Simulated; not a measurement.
# Short-range order in 75SiO₂–11Al₂O₃–11K₂O–2BeO (mol %) glass

A 75SiO₂–11Al₂O₃–11K₂O–2BeO (mol %) glass at 2.54 g/cm³. 141 atoms were melted at 4000 K with the pair potential of Pedone and co-workers (2006) and cooled to 300 K at 50 K/ps; the structure is a snapshot at 300 K. g(r) compares the number of pairs at each distance with that of a uniform spread of atoms, here smoothed by 0.05 Å. Other pairs aren't drawn.

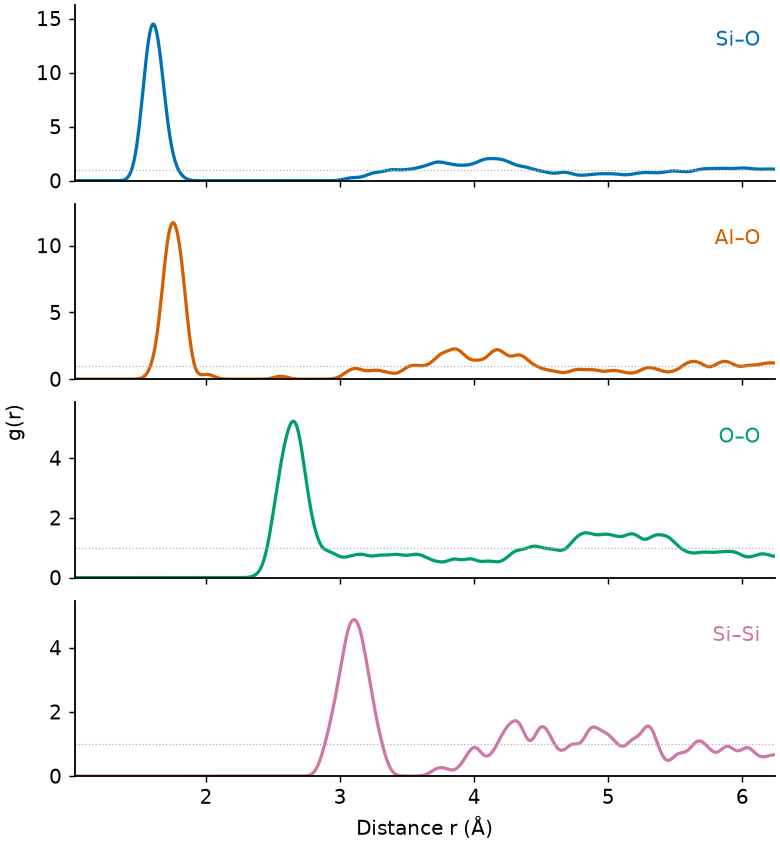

The Si–O bonds average 1.62 Å, with a spread of 0.06 Å, and no Si–O pair lies between 1.80 and 3.06 Å, so neighbours can be counted without a choice of cutoff: every Si atom has four. The first O–O peak is at 2.64 Å, 1.63 times the bond length; in a regular tetrahedron the edge is 1.63 times the distance from the centre to a corner. The Al–O bonds average 1.77 Å, with a spread of 0.07 Å, and no Al–O pair lies between 2.01 and 2.55 Å, so neighbours can be counted without a choice of cutoff: every Al atom has four. The curves end at 6.2 Å, half the width of the periodic box.

Unless a measurement is named, the values are calculated.

Run time: 27 s on 8 threads of Arm Neoverse V2, shared host (SCF and DOS, PBE, K10BeAl10Si33O87, 141 atoms, k-mesh 1×1×1, cutoff 420 eV).
